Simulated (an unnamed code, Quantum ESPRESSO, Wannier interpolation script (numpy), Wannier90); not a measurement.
# 1T NiTe2 monolayer: spin Hall conductivity from Wannier functions

How well does 1T NiTe2 monolayer turn a charge current into a spin current?

Program: the unnamed code. Level of theory: PBE, plane waves, spinors with spin–orbit coupling; Wannier interpolation. Results are calculated unless marked as measured.

### Step 1. Set-up

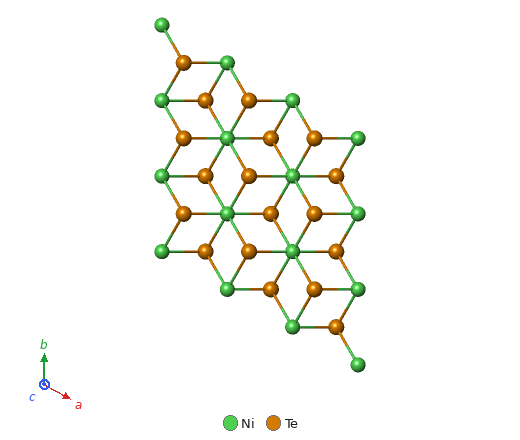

The starting structure, seen from above (nickel green, tellurium orange). 3×3×1 cells are drawn. Some periodic images of atoms are drawn too.

The cell holds 3 atoms: 1 Ni and 2 Te. Cell: a = 3.595 Å, b = 3.595 Å, c = 16.020 Å, α = 90.0°, β = 90.0°, γ = 120.0°. own sheet built from covalent radii, 13 A of vacuum; start for a relaxation. Vacuum lies along c.

 

### Step 2. Coarse relaxation

The built sheet is only a guess, so atoms and in-plane cell are relaxed first, cheaply: no spin–orbit coupling and a coarse mesh. The height of the cell is held.

The input, input.yaml:

```yaml
crystal:
  lattice:
    - [3.59464, 0.0, 0.0]
    - [-1.79732, 3.11305, 0.0]
    - [0.0, 0.0, 16.02]
  atoms:
    - { symbol: Ni, position: [0.0, 0.0, 0.5] }
    - { symbol: Te, position: [0.33333333, 0.66666667, 0.59436716] }
    - { symbol: Te, position: [0.66666667, 0.33333333, 0.40563284] }
kpoints:
  mp_grid: { grid: [6, 6, 1] }
scf:
  occupations: { method: fermi_dirac, width: 0.05 }
  max_iter: 100
hamiltonian:
  xc: pbe
relax:
  adjacent_minimum: "off"
  f_tol: 0.05
  max_steps: 40
  cell: { fix: [c, alpha, beta] }
```

Launch:

```bash
$ dft run input.yaml --threads 4 --pin off --max-ram 10240MiB --backend cpu --events-out ev --progress --plain --runs-dir out
```

Numbers of over 12 decimals in the logs are rounded to 6 here.

The log of the run:

```text
Engine: dft, aarch64-unknown-linux-gnu
Pseudopotentials: kind: paw
Pseudopotential: Ni, paw, valence charge 18, recommended cutoff 420 eV (normal), Ni.paw
Pseudopotential: Te, paw, valence charge 16, recommended cutoff 420 eV (normal), Te.paw
Functional definition: PBE
  parameter kappa = 0.804
  parameter beta = 0.066725
  exchange = pbe_x(kappa = kappa, mu = beta*pi^2/3)
[...]
F+E_penalty+E_count = -19800.04899161 eV   max|allowed force component| = 1.852e-2 eV/Å   (the final SCF, on the basis selected at the relaxed cell)
  cell:  # Å, volume = 200.4302 Å³
    - [3.800888, 0, 0]
    - [-1.900444, 3.291665, 0]
    - [0, 0, 16.02]
  atoms:
    - { symbol: Ni, position: [0, 0, 0.500000] }
    - { symbol: Te, position: [0.333333, 0.666667, 0.584347] }
    - { symbol: Te, position: [0.666667, 0.333333, 0.415653] }
[key lines of the parts left out:]
SCF converged after 9 iterations
Free energy (F): -19800.048992 eV
Fermi energy:    1.396659 eV
P = ⅓ Tr σ = 0.0202 GPa (0.202 kbar)
```

The job ended after 4.5 s (4 threads of Arm Neoverse V2, shared host; peak memory 0.49 GiB).

Relaxation path:

| step | energy less that of the first step (eV) | largest force component (eV/Å) | pressure (GPa) | volume (Å³) |
| --- | --- | --- | --- | --- |
| 1 | 0.0000 | 0.0075 | 0.65 | 179.27 |
| 2 | -0.0277 | 0.0894 | 0.11 | 188.27 |
| 3 | -0.0814 | 0.0616 | 0.26 | 198.12 |
| 4 | -0.0758 | 0.0957 | -0.10 | 204.41 |
| 5 | -0.0823 | 0.0843 | -0.18 | 200.62 |
| 6 | -0.0831 | 0.0192 | 0.01 | 200.43 |
| 7* | -0.0852 | 0.0185 | 0.02 | 200.43 |

Relaxation steps marked * repeat the geometry before them on a plane-wave basis chosen anew for their cell, so energy and pressure can jump there. Relaxation step 4 was tried and not accepted.

Forces are held to the 12 operations that the run works with; a distortion that breaks them can't arise in this run.

| cell as run | before | after | change |
| --- | --- | --- | --- |
| a (Å) | 3.595 | 3.801 | +5.7 % |
| b (Å) | 3.595 | 3.801 | +5.7 % |

The atoms that moved most (Å, along periodic axes as changes of fractional coordinates times the final cell, across vacuum about the mean position):

| atom | dx | dy | dz | length |
| --- | --- | --- | --- | --- |
| Te2 | 0.000 | 0.000 | -0.161 | 0.161 |
| Te3 | 0.000 | 0.000 | 0.161 | 0.161 |

Final coordinates:

```xyz
3
Lattice="3.8009 0.0000 0.0000 -1.9004 3.2917 0.0000 0.0000 0.0000 16.0200" Properties=species:S:1:pos:R:3
Ni    0.0000    0.0000    8.0100
Te    0.0000    2.1944    9.3612
Te    1.9004    1.0972    6.6588
```

### Step 3. Relaxation

A finer mesh and a tighter force limit carry the relaxation on; a new start also renews the basis for the changed cell.

The input, input.yaml:

```yaml
crystal:
  lattice:
    - [3.8008876698, 0.0, 0.0]
    - [-1.9004438349, 3.291665279, 0.0]
    - [0.0, 0.0, 16.02]
  atoms:
    - { symbol: Ni, position: [0.0, 0.0, 0.5] }
    - { symbol: Te, position: [0.3333333333, 0.6666666667, 0.5843468969] }
    - { symbol: Te, position: [0.6666666667, 0.3333333333, 0.4156531031] }
kpoints:
  mp_grid: { grid: [7, 7, 1] }
scf:
  occupations: { method: fermi_dirac, width: 0.05 }
  max_iter: 100
hamiltonian:
  xc: pbe
relax:
  adjacent_minimum: "off"
  f_tol: 0.01
  max_steps: 60
  cell: { fix: [c, alpha, beta] }
```

The log of the run:

```text
[...]
Crystal: 3 atoms, lattice volume = 200.430 Å³
Basis set: ecut = 420 eV, 3929 PW (Γ), exchange–correlation on 54×54×216 points (8 copies of the dense FFT grid, shifted against one another)
Bands: 30, of which v1, the nominal top of the filled ones, is band 25 counted from 1 (24 counted from 0)
Symmetry: 12 space group operations
[...]
k-points: 8 of 49
[...]
-0.000000      -0.000000       0.000000
  P = ⅓ Tr σ = 0.0019 GPa (0.019 kbar)
--- Relaxed structure (3 steps of the walk, 2 accepted, 1 SCFs on fresh bases) ---
[...]
cell:  # Å, volume = 200.6115 Å³
    - [3.802606, 0.0, 0]
    - [-1.901303, 3.293154, 0]
    - [0, 0, 16.02]
  atoms:
    - { symbol: Ni, position: [0, 0, 0.5] }
    - { symbol: Te, position: [0.333333, 0.666667, 0.584126] }
    - { symbol: Te, position: [0.666667, 0.333333, 0.415874] }
[key lines of the parts left out:]
SCF converged after 6 iterations
Free energy (F): -19800.090740 eV
Fermi energy:    1.286940 eV
```

It took 2.7 s on 4 threads; peak memory 0.5 GiB.

Little changed from the start: no atom moved by 0.005 Å and no cell edge by 0.1 %.

### Step 4. Self-consistent run

Without spin–orbit coupling the spin Hall conductivity of a non-magnetic crystal vanishes, so the run uses two-component states. It also sets the energy scale for the windows of the Wannier step. A path through the zone is solved too, as a test for the model.

The input, input.yaml:

```yaml
crystal:
  lattice:
    - [3.8026064509, 0.0, 0.0]
    - [-1.9013032255, 3.2931537871, 0.0]
    - [0.0, 0.0, 16.02]
  atoms:
    - { symbol: Ni, position: [0.0, 0.0, 0.5] }
    - { symbol: Te, position: [0.3333333333, 0.6666666667, 0.5841260671] }
    - { symbol: Te, position: [0.6666666667, 0.3333333333, 0.4158739329] }
kpoints:
  mp_grid: { grid: [6, 6, 1] }
  band_path:
    path:
      - [0.0, 0.0, 0.0]
      - [0.5, 0.0, 0.0]
      - [0.3333333333, 0.3333333333, 0.0]
      - [0.0, 0.0, 0.0]
    npoints: 15
scf:
  occupations: { method: fermi_dirac, width: 0.05 }
  n_extra_bands: 8
  max_iter: 120
hamiltonian:
  xc: pbe
magnetization:
  noncollinear: true
  spin_orbit: true
output:
  write_bands: true
  eigenvalues: true
checkpoint:
  write: ck
```

The log of the run:

```text
[...]
non-collinear run that drives no moment, with spin-orbit: no starting moment large enough to seed its density (crystal.atoms[].spin), no starting occupations that ask for one, no magnetisation constraint and no magnetic field, so the semilocal B_xc is pinned to zero
Crystal: 3 atoms, lattice volume = 200.612 Å³
Basis set: ecut = 420 eV, 3929 PW (Γ)
Bands: 58, of which v1, the nominal top of the filled ones, is band 50 counted from 1 (49 counted from 0)
Symmetry: 12 space group operations + 12 with time reversal
[...]
k-points: 7 of 36
Projection manifold: j_resolved (fully-relativistic pseudo-atomic orbitals)
[...]
SCF iter   1: F=—  HF=-19807.819668 eV  |F-HF|=—  |Δ(HF+E_count)|=         —  Δρ=8.43e-2  dr2=1.64e1  dr2_m=0.00e0 (ungated)  ethr=3.10e-3  |M|=0.00e0 ∫|m|=0.00e0 μB  |m|>n=0.0e0 m-floor=0.0e0 τ_xc=0.0e0  β_m=1.00  ⟨swp⟩=13.0  Hψ=1181  notcnv=0
[...]
spin=Noncollinear: LDOS preconditioning applied to the charge; magnetization (m_x, m_y, m_z) channels mix plain (no charge-response kernel on spin).
SCF iter   2: F=—  HF=-19806.031207 eV  |F-HF|=—  |Δ(HF+E_count)|=    1.79e0  Δρ=4.67e-2  dr2=4.89e0  dr2_m=0.00e0 (ungated)  ethr=3.10e-3  |M|=0.00e0 ∫|m|=0.00e0 μB  |m|>n=0.0e0 m-floor=0.0e0 τ_xc=0.0e0  β_m=1.00  ⟨swp⟩=4.0  Hψ=324  notcnv=0  defer=4
[...]
SCF iter  10: F=-19805.820589 eV  HF=-19805.820589 eV  |F-HF|=5.96e-9  |Δ(HF+E_count)|=   2.45e-7  Δρ=3.02e-6  dr2=2.02e-8  dr2_m=0.00e0 (ungated)  ethr=2.00e-10  |M|=0.00e0 ∫|m|=0.00e0 μB  |m|>n=0.0e0 m-floor=0.0e0 τ_xc=0.0e0  ⟨swp⟩=7.1  Hψ=867  notcnv=0
SCF 1 converged in 10 iterations: F = -19805.820589 eV  dr2 = 2.02e-8
[...]
NSCF: frozen V_eff on 46 k-points
SCF converged after 10 iterations
Magnetization: |M| = 0.0000 μB,  M = (+0.0000, +0.0000, +0.0000) μB
Absolute magnetization: 0.0000 μB (∫|m|)
  site 0: m = (+0.0000, +0.0000, +0.0000) μB, |m| = 0.0000 μB  (R = 1.06 Å)
  site 1: m = (+0.0000, +0.0000, +0.0000) μB, |m| = 0.0000 μB  (R = 1.06 Å)
  site 2: m = (+0.0000, +0.0000, +0.0000) μB, |m| = 0.0000 μB  (R = 1.06 Å)
Free energy (F): -19805.820589 eV
[...]
Internal energy: -19805.802418 eV  (E = F + TS)
E sigma→0 (E₀):  -19805.811504 eV
Entropy (-TS):   -0.018170 eV (-6.057 meV/atom)
Fermi energy:    1.393899 eV
[...]
--- Band table (eV; the first three rows and the last of 7) ---
  k-point 0: bands = [... 46 lower, 1.4192, 1.4192, 1.9500, 1.9500, 2.5286, 2.5286, 3.0185, 3.0185, ... 4 higher]
  k-point 1: bands = [... 46 lower, 0.7276, 0.7276, 1.1336, 1.1336, 1.6443, 1.6443, 2.7620, 2.7620, ... 4 higher]
  k-point 2: bands = [... 46 lower, -0.2517, -0.2517, 0.1417, 0.1417, 1.7607, 1.7607, 2.6473, 2.6473, ... 4 higher]
  k-point 6: bands = [... 46 lower, -0.4817, -0.4817, -0.4169, -0.4169, 1.5255, 1.5255, 1.6509, 1.6509, ... 4 higher]
```

The job ended after 20 s (4 threads; peak memory 1.1 GiB).

Reading the cycles: dr2 is the Hartree energy of the density residual (eV), the measure of convergence; HF is the Harris–Foulkes estimate of the energy, which meets the free energy F at convergence.

Read from the output:

```
Fermi energy : 1.394 eV
```

The run, held to time reversal, converged; its Fermi energy lies at 1.39 eV on this program's zero.

### Step 5. Topological invariants

The run restarts from the converged density, follows the filled states over planes of the zone, and reads parities where the symmetry of the state allows it.

input.yaml, the sections that differ from step 4:

```yaml
kpoints:
  mp_grid: { grid: [6, 6, 1] }
checkpoint:
  read: ck
output:
  topological_invariants: true
# crystal, scf, hamiltonian, magnetization: as in step 4
```

The log of the run:

```text
[...]
Crystal: 3 atoms, lattice volume = 200.612 Å³
Basis set: ecut = 420 eV, 3929 PW (Γ)
Bands: 58, of which v1, the nominal top of the filled ones, is band 50 counted from 1 (49 counted from 0)
[... 1 set-up line left out ...]
[...]
k-points: 7 of 36
[...]
--- Topological invariants of the lowest 50 bands, as many as the electrons (of this functional, at the state reached) ---
  two sampled axes: the sheet's index is ν = 0
  bands 50 and 51 are separated throughout the plane, as estimated from the states at the SCF's k-points
  smallest direct gap kept (no minimum is searched for): 0.4248 eV, known to 9.5e-4 eV, at k = (0.2083, 0.7917, 0.0000) in reciprocal vectors
  plane       ν
  k3 = 0      0
[key lines of the parts left out:]
Converged-ψ floor refinement (derivative, response, wavefunction or occupation consumer): ⟨swp⟩=7.0  Hψ=1722  notcnv=0
SCF converged after 3 iterations
Magnetization: |M| = 0.0000 μB,  M = (+0.0000, +0.0000, +0.0000) μB
Free energy (F): -19805.820589 eV
Fermi energy:    1.393949 eV
```

It took 22 s on 4 threads; peak memory 1.2 GiB.

Planes of the zone:

| normal | place | result |
| --- | --- | --- |
| b3 | centre | ν = 0 |

Odd-parity filled bands at the time-reversal-invariant points:

| k | odd bands |
| --- | --- |
| (0.0, 0.0, 0.0) | 24 |
| (0.0, 0.5, 0.0) | 24 |
| (0.5, 0.0, 0.0) | 24 |
| (0.5, 0.5, 0.0) | 24 |

The Z₂ index is 0: no edge states are protected by time reversal. But these bands overlap the next ones in energy by 0.45 eV, so the system conducts: the index belongs to the lowest 50 bands, and no quantised response follows.

### Step 6. Overlaps and projections

The dense sums are done on a tight-binding model made from this coarse mesh. The frozen window covers the Fermi energy, where the model has to be best; the outer window reaches high to give the trial orbitals states to project on.

Trial orbitals: Ni 4s, Ni 3d, Te 5s and Te 5p (28 spinor functions). The windows are counted from the Fermi energy of the run before: outer to 10.0 eV above it, frozen to 2.6 eV.

Changes to input.yaml since step 5:

```diff
@@ -23,2 +23,10 @@
 output:
-  topological_invariants: true
+  wannier:
+    kmesh: [4, 4, 1]
+    projections:
+      - { species: Ni, l: s, shell: 4 }
+      - { species: Ni, l: d, shell: 3 }
+      - { species: Te, l: s, shell: 5 }
+      - { species: Te, l: p, shell: 5 }
+    seedname: w
+    disentanglement: { window: [-12.17, 11.39], frozen_window: [-12.17, 3.96] }
```

The log of the run:

```text
[...]
Crystal: 3 atoms, lattice volume = 200.612 Å³
Basis set: ecut = 420 eV, 3929 PW (Γ)
Bands: 58, of which v1, the nominal top of the filled ones, is band 50 counted from 1 (49 counted from 0)
[... 1 set-up line left out ...]
[...]
k-points: 7 of 36
Projection manifold: j_resolved (fully-relativistic pseudo-atomic orbitals)
[...]
SCF iter   3: F=-19805.820589 eV  HF=-19805.820589 eV  |F-HF|=1.65e-8  |Δ(HF+E_count)|=   3.21e-8  Δρ=1.26e-6  dr2=2.13e-9  dr2_m=0.00e0 (ungated)  ethr=4.89e-11  |M|=0.00e0 ∫|m|=0.00e0 μB  |m|>n=0.0e0 m-floor=0.0e0 τ_xc=0.0e0  ⟨swp⟩=1.0  Hψ=613  notcnv=0
SCF 1 converged in 3 iterations: F = -19805.820589 eV  dr2 = 2.13e-9
[...]
WARN: eigensolver did not converge (k=0): 4 band(s) unlocked after 20 sweeps at ethr=3.19e-12 eV (storage-precision floor; scheduled 1.00e-12 eV) (lowest unlocked band 54, counted from 0; max residual 4.46e-4 eV among the unlocked bands, 4.46e-4 eV over every band; other slots of this pass that fall short are told together in one closing line; warning suppressed until the next SCF loop or pass starts)
WARN: eigensolver did not converge in 7 slots of this pass, the one above among them; of largest residual over every band (k=1): 4 band(s) unlocked (lowest unlocked band 54, counted from 0; max residual 1.04e-2 eV among the unlocked bands, 1.04e-2 eV over every band); of lowest unlocked band (k=0): band 54
the Wannier pass solved 7 of the 16 points of its mesh, and has the states at the others by symmetry: states obtained by the crystal's operations at points that were solved too leave a residual of 3.44e-12 eV (read by the count's bands and the next), within 1.11e-5 eV
[...]
SCF converged after 3 iterations
Magnetization: |M| = 0.0000 μB,  M = (+0.0000, +0.0000, +0.0000) μB
Absolute magnetization: 0.0000 μB (∫|m|)
  site 0: m = (+0.0000, +0.0000, +0.0000) μB, |m| = 0.0000 μB  (R = 1.06 Å)
  site 1: m = (+0.0000, +0.0000, +0.0000) μB, |m| = 0.0000 μB  (R = 1.06 Å)
  site 2: m = (+0.0000, +0.0000, +0.0000) μB, |m| = 0.0000 μB  (R = 1.06 Å)
Free energy (F): -19805.820589 eV
[...]
Internal energy: -19805.802418 eV  (E = F + TS)
E sigma→0 (E₀):  -19805.811503 eV
Entropy (-TS):   -0.018171 eV (-6.057 meV/atom)
Fermi energy:    1.393949 eV
[...]
--- Band table (eV; the first three rows and the last of 7) ---
  k-point 0: bands = [... 46 lower, 1.4193, 1.4193, 1.9501, 1.9501, 2.5286, 2.5286, 3.0185, 3.0185, ... 4 higher]
  k-point 1: bands = [... 46 lower, 0.7276, 0.7276, 1.1336, 1.1336, 1.6443, 1.6443, 2.7621, 2.7621, ... 4 higher]
  k-point 2: bands = [... 46 lower, -0.2517, -0.2517, 0.1418, 0.1418, 1.7608, 1.7608, 2.6473, 2.6473, ... 4 higher]
  k-point 6: bands = [... 46 lower, -0.4817, -0.4817, -0.4169, -0.4169, 1.5255, 1.5255, 1.6509, 1.6509, ... 4 higher]
```

It took 31 s on 4 threads; peak memory 1.2 GiB; 2 min of CPU time.

The run warns that some states missed the solver's threshold; the test on the path below shows whether that reached the model.

The run wrote the overlaps, projections and energies for the next step.

### Step 7. Berry-phase sums

Now the model is summed over the zone. Several meshes show the convergence; the finer ones use the symmetry of the state to skip equivalent points.

A script picks the subspace from the projections, lowers the spread by a short descent, and takes spin and orbital operators from the orthonormalised projections. Pairs of states closer than 0.02 eV are damped in the spin and orbital sums (the key broadening serves the optics alone). Meshes are rounded to multiples of the Wannier mesh, and the results are averaged over the point group, which imposes its zeros and equalities. The tops of the windows are set anew from the energies on the Wannier mesh. The cell holds 16.0 Å along the normal, vacuum included. Logs give S/cm of that cell; tables and results give the sheet's conductance, and components with a current or field along the normal have no meaning.

The input, berry.in:

```
seed = w
model = projections
fermi_energy = 1.39390
temperature = 100
threads = 4
electrons = 22
meshes = 48 48 1  104 104 1  160 160 1
reduce_mesh = true
outer_window = -12.17 10.99
frozen_window = -12.17 4.21
subspace_iterations = 15
spread_steps = 150
start = atomic
broadening = 0.1
bands_file = bands.tsv
path = 0 0 0  0.5 0 0  0.33333333 0.33333333 0  0 0 0
check_window = 1.5
```

Launch:

```bash
$ python berry.py berry.in
```

The log of the run:

```text
Wannier interpolation of Berry-phase quantities

 bands 80, functions 28, k-points 16 (4 4 1), neighbours 8
 states in the outer window: 48 to 50; frozen: 26 to 26
 subspace: Omega_I = 33.8193 A^2 after 15 iterations; least singular value of the projections 3.25e-01; spread descent 74 steps; share on the trial orbitals 0.9836
 total spread 42.2643 A^2
   n      centre (A)                     spread (A^2)
   1    0.0000    0.0000    8.0100     3.6758
   2    0.0000    0.0000    8.0100     3.6758
   3    0.0000    0.0000    8.0100     0.5292
   4    0.0000    0.0000    8.0100     0.5292
   5    0.0000    0.0000    8.0100     0.5305
   6    0.0000    0.0000    8.0100     0.5305
[...]
sums are averaged over 24 operations of the point group (12 with time reversal)
 Fermi level of the model for 22 electrons at 100 K: 1.3535 eV (-40 meV from the typed one)

 bands on the path within 1.5 eV of the Fermi level: miss against the run's own, r.m.s. 69.5 meV, largest 226 meV (572 levels)
 model ready after 2 s

 anomalous Hall conductivity at the Fermi level (S/cm)
   mesh            T = 0: yz          zx          xy    |  T: yz          zx          xy       seconds   points summed
   48   48    1          0.0         0.0         0.0  |         0.0         0.0         0.0       0.8      2304
  104  104    1          0.0         0.0         0.0  |         0.0         0.0         0.0       0.5      1120
  160  160    1          0.0         0.0         0.0  |         0.0         0.0         0.0       0.9      2464
 mesh 48 48 1: spin Hall z:xy x:yz y:zx      48.6       7.9       8.3; orbital    -471.5     -63.3    -296.1; Nernst   0.000   0.000   0.000
 mesh 104 104 1: spin Hall z:xy x:yz y:zx      57.4       7.3       5.8; orbital    -451.4     -65.9    -289.2; Nernst   0.000   0.000   0.000
 mesh 160 160 1: spin Hall z:xy x:yz y:zx      57.2       7.3       5.8; orbital    -451.5     -65.9    -289.4; Nernst   0.000   0.000   0.000
 largest part removed by the averaging on the shifted mesh 48 48 1 (noise of model and mesh): ahc 0, shc 8, ohc 113

 at the Fermi level, T = 100 K: states below 22.000, density of states 1.851 /eV a cell
[...]
plasma energies xx yy zz (eV):    2.149    2.149    0.000
[...]
spin Hall conductivity ((hbar/e) S/cm); rows current, columns field
   x       -20.5        0.0        0.0
             0.0       20.5        7.3
             0.0       -5.8        0.0
   y         0.0       20.5       -7.3
            20.5        0.0        0.0
             5.8        0.0        0.0
   z         0.0       57.2        0.0
           -57.2        0.0        0.0
             0.0        0.0        0.0
 orbital (atom-centred) Hall conductivity ((hbar/e) S/cm); rows current, columns field
   x       -53.6        0.0        0.0
             0.0       53.6      -65.9
             0.0      289.4        0.0
   y         0.0       53.6       65.9
            53.6        0.0        0.0
          -289.4        0.0        0.0
   z         0.0     -451.5        0.0
           451.5        0.0        0.0
             0.0        0.0        0.0
[...]
done after 4 s
```

The job ended after 4.1 s (4 threads; peak memory 0.12 GiB; 11 s of CPU time).

The model misses the run's bands near the Fermi energy by more than 50 meV r.m.s. or 400 meV, so its sums are not taken as properties.

Numbers from this step:

* least singular value of the projections: 0.3250
* miss along the path near the Fermi energy, r.m.s.: 0.06954 eV
* miss along the path near the Fermi energy, largest: 0.2256 eV

### Step 8. What came out

```yaml
hall_conductivities: none obtained
```

In words: No Hall value is taken from this chain: the model missed its limits, as told above.

[Logs and program files are shortened in this print: banners, set-up blocks, solver, clock and traceback lines can be left out without a mark of their own.]

[Logs are printed without paths, hosts, clocks, repeated set-up lines and the standing remarks that a program may print on its own settings, such as how far it seeks lower states.]

[Hosts, paths, dates, database ids (printed as entryN), source tags and the programs' standing remarks are cut or masked in the printed files.]

[Where a cell is said to come from a database of computed structures, the database is the Materials Project.]

[Lattice constants of own cells that a recipe calls measured were typed without a cited source.]

[This study's Quantum ESPRESSO runs used version 7.5.]
